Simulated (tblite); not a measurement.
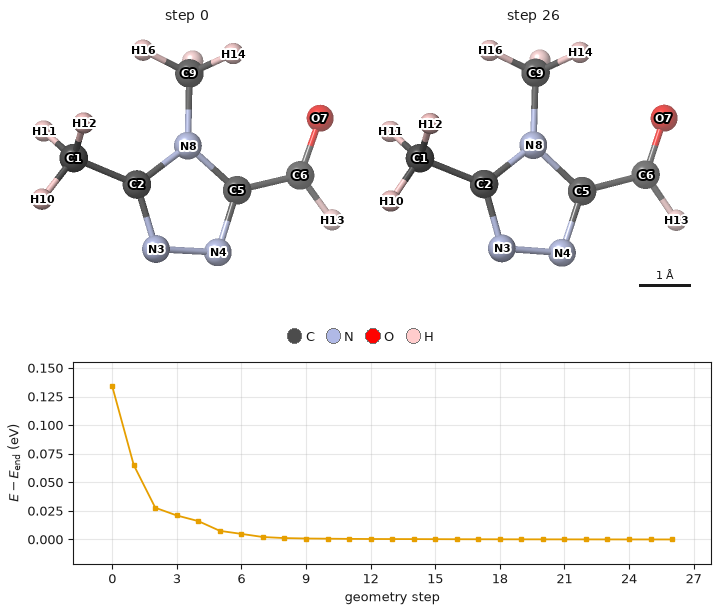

First and last geometry of a relaxation of C5H7N3O, with the history of the run. The picture is a ball-and-stick view, seen at a tilt.

Method: tblite, GFN2-xTB geometry optimisation, gas phase. 

Read the history and describe the run.

It converged. Over 26 geometry steps the energy falls by 0.134 eV. An H atom moves most after the best rigid fit: 0.073 Å. Largest moves by element: H 0.073 Å, N 0.048 Å, O 0.046 Å, C 0.026 Å. Near-neighbour distances that change, for instance: N–N 1.366 → 1.321 Å, C–N 1.381 → 1.356 Å, C–O 1.234 → 1.208 Å, C–C 1.433 → 1.446 Å. Among the angles between lasting bonds that change: O–C–H 119.6° → 122.6°, C–C–H 111.3° → 108.4°, C–C–H 115.0° → 112.2°. The run took 0.13 s on 1 thread of Arm Neoverse V2, on a shared host.

```tsv
step	E − E(0), eV
0	0.0000
1	-0.0689
2	-0.1063
3	-0.1130
4	-0.1180
5	-0.1265
6	-0.1291
7	-0.1318
8	-0.1328
9	-0.1332
10	-0.1333
11	-0.1335
12	-0.1336
13	-0.1336
14	-0.1337
15	-0.1337
16	-0.1338
17	-0.1338
18	-0.1339
19	-0.1339
20	-0.1339
21	-0.1339
22	-0.1339
23	-0.1340
24	-0.1340
25	-0.1340
26	-0.1340
```
